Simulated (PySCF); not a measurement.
# One shape, several levels: C3H8Si (SMILES CC(C)[SiH])

Wanted: a comparison of 4 runs (HF/3-21G, HF/def2-SVP, B3LYP/6-31G*, MP2/6-311G**) of C3H8Si. Input form: a Python script.

The results are computed with PySCF 2.14.0.

1 further run of the same task is left out (set aside as unsound or not needed).

### Step 1. The structure to begin with

C3H8Si: 12 atoms, total charge 0, spin state singlet. As SMILES, `CC(C)[SiH]`. Geometry: relaxed at PBE0-D4/def2-TZVP. This is one conformer, not always the lowest.

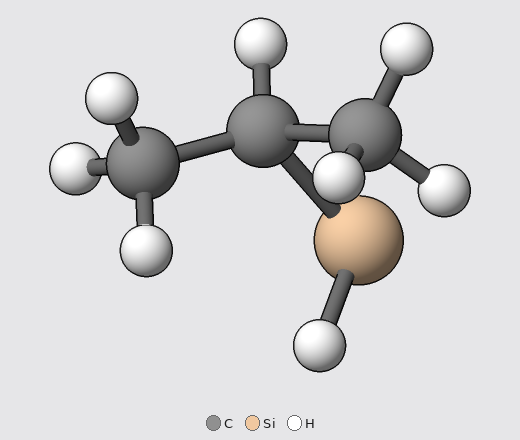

Viewed from a chosen angle; carbon grey, silicon light orange, hydrogen white.

### Step 2. Energy and forces at HF/3-21G (run 1)

run.py reads:

```python
# CC(C)[SiH]
from pyscf import gto, scf

system = gto.Mole()
system.atom = '''
C     -0.478290     1.713982    -2.008401
C      0.184437    -0.824488    -0.869652
C      1.492695    -0.675577     1.708501
Si    -2.209090    -2.845361     0.883636
H     -1.587559     1.488159    -3.735044
H     -1.607401     2.832510    -0.688616
H      1.209803     2.808889    -2.498974
H      1.311848    -1.954733    -2.173941
H      1.418050     1.220574     2.503887
H      0.538005    -1.910324     3.209889
H      3.415680    -1.412570     1.716816
H     -3.542859    -0.545375     2.016338
'''
system.verbose = 3
system.charge = 0
system.spin = 0
system.max_memory = 1860
system.basis = '3-21g'
system.unit = 'bohr'
system.build()

hf = scf.RHF(system)
hf.conv_tol = 1e-10
hf.kernel()
if not hf.converged:
    hf = hf.newton().run(hf.mo_coeff, hf.mo_occ)

e_final = hf.e_tot
print('Final energy', e_final)
grad = hf.nuc_grad_method().kernel()
dip = hf.dip_moment()
pop, q = hf.mulliken_pop()
```

The run is started by

```bash
OMP_NUM_THREADS=1 python run.py
```

What it wrote:

```text
converged SCF energy = -404.939952385167
Final energy -404.93995238516726
[... 8 lines left out ...]
Dipole moment(X, Y, Z, Debye):  1.25406,  1.26267, -0.28636
[... 69 lines left out ...]
charge of   11H =     -0.22444
```

Wall time 1.8 s (1 thread of Arm Neoverse V2, shared host); peak memory 0.12 GiB.

### Step 3. Energy and forces at HF/def2-SVP (run 2)

job.py reads:

```python
import pyscf.grad
from pyscf import gto

molecule = gto.M(
    atom='''
C     -0.253100     0.907000    -1.062800
C      0.097600    -0.436300    -0.460200
C      0.789900    -0.357500     0.904100
Si    -1.169000    -1.505700     0.467600
H     -0.840100     0.787500    -1.976500
H     -0.850600     1.498900    -0.364400
H      0.640200     1.486400    -1.322400
H      0.694200    -1.034400    -1.150400
H      0.750400     0.645900     1.325000
H      0.284700    -1.010900     1.698600
H      1.807500    -0.747500     0.908500
H     -1.874800    -0.288600     1.067000
''',
    max_memory=1860,
    basis='def2-svp',
    spin=0,
    verbose=4,
)

myscf = molecule.RHF()
myscf.conv_tol = 1e-10
myscf.kernel()
if not myscf.converged:
    myscf = myscf.newton().run(myscf.mo_coeff, myscf.mo_occ)

etot = myscf.e_tot
print(f'total energy: {etot:.8f} hartree')
grad = myscf.Gradients().kernel()
myscf.analyze()
```

The run is started by

```bash
OMP_NUM_THREADS=1 python job.py
```

What it wrote:

```text
PySCF version 2.14.0

[... 96 lines left out ...]
MO #5   energy= -6.11533565788678  occ= 2
[... 18 lines left out ...]
MO #24  energy= 0.211298393603272  occ= 0
[... 18 lines left out ...]
MO #43  energy= 0.738966417514657  occ= 0
[... 18 lines left out ...]
MO #62  energy= 1.41128494237752   occ= 0
[... 18 lines left out ...]
MO #81  energy= 2.24727826848595   occ= 0
[... 18 lines left out ...]
MO #100 energy= 3.39970456980896   occ= 0
[... 115 lines left out ...]
Dipole moment(X, Y, Z, Debye):  1.38177,  1.18846, -0.17093
```

Run time: 7.5 s. Hardware: 1 thread of Arm Neoverse V2, shared host; peak memory 0.21 GiB.

Run 3 isn't shown in full; the table further down has it.

### Step 4. Energy and forces at MP2/6-311G(d,p) (run 4)

input.py reads:

```python
import pyscf.grad
from pyscf import gto, mp

mol = gto.M(
    atom='''
C     -0.478290     1.713982    -2.008401
C      0.184437    -0.824488    -0.869652
C      1.492695    -0.675577     1.708501
Si    -2.209090    -2.845361     0.883636
H     -1.587559     1.488159    -3.735044
H     -1.607401     2.832510    -0.688616
H      1.209803     2.808889    -2.498974
H      1.311848    -1.954733    -2.173941
H      1.418050     1.220574     2.503887
H      0.538005    -1.910324     3.209889
H      3.415680    -1.412570     1.716816
H     -3.542859    -0.545375     2.016338
''',
    max_memory=1860,
    basis='6-311g**',
    unit='bohr',
    verbose=3,
)

mf = mol.RHF()
mf.conv_tol = 1e-10
mf.kernel()
if not mf.converged:
    mf = mf.newton().run(mf.mo_coeff, mf.mo_occ)

pt = mp.MP2(mf, frozen=8).run()
etot = pt.e_tot
print('E = %.10f Eh' % etot)
grad = pt.Gradients().kernel()
mf.analyze()
```

The run is started by

```bash
OMP_NUM_THREADS=1 python input.py
```

What it wrote:

```text
converged SCF energy = -407.150961691291
[... 29 lines left out ...]
MO #18  energy= -0.49259722873177  occ= 2
[... 21 lines left out ...]
MO #40  energy= 0.533511091690202  occ= 0
[... 21 lines left out ...]
MO #62  energy= 1.22505159063041   occ= 0
[... 21 lines left out ...]
MO #84  energy= 2.05288520705421   occ= 0
[... 21 lines left out ...]
MO #106 energy= 2.95270014583594   occ= 0
[... 21 lines left out ...]
MO #128 energy= 143.843020361404   occ= 0
[... 13 lines left out ...]
Dipole moment(X, Y, Z, Debye):  1.41774,  1.19268, -0.22442
```

Run time: 35 s. Hardware: 1 thread of Arm Neoverse V2, shared host; peak memory 1.8 GiB.

### Step 5. Overview of the runs

```
run                               level  integration grid  frozen core orbitals  energy (Eh)  dipole moment (D) of the reference  HOMO energy (eV)  LUMO energy (eV)  wall time
  1                            HF/3-21G                 –                     –  -404.939952                                1.80             -8.38              2.01      1.8 s
  2                         HF/def2-SVP                 –                     –  -406.941419                                1.83             -8.42              2.14      7.5 s
  3  B3LYP/6-31G* (spherical functions)                 5                     –  -408.557072                                1.94             -5.79             -1.40       30 s
  4                        MP2/6-311G**                 –                     8  -407.706542                                1.87             -8.41              1.77       35 s
```

### Step 6. Results

| quantity | value |
| --- | --- |
| run 4: total energy | -407.70654 Eh |
| run 4: dipole moment (Hartree–Fock density) | 1.87 D |
| run 4: HOMO energy (Hartree–Fock orbitals) | -8.41 eV |
| run 4: LUMO energy (Hartree–Fock orbitals) | 1.77 eV |
| run 4: HOMO–LUMO gap (Hartree–Fock orbitals) | 10.18 eV |
| run 4: correlation energy (8 core orbitals frozen) | -555.6 mEh |
| run 4: largest force on an atom | 0.326 eV/Å |

In words: Over runs 1, 2, 3 the dipole moment (its size) runs from 1.80 D (HF/3-21G) to 1.94 D (B3LYP/6-31G*). The two ends differ in method and basis. Over runs 1, 2, 3 the HOMO–LUMO gap runs from 4.40 eV (B3LYP/6-31G*) to 10.56 eV (HF/def2-SVP). All runs together took 74 s, the longest 35 s.
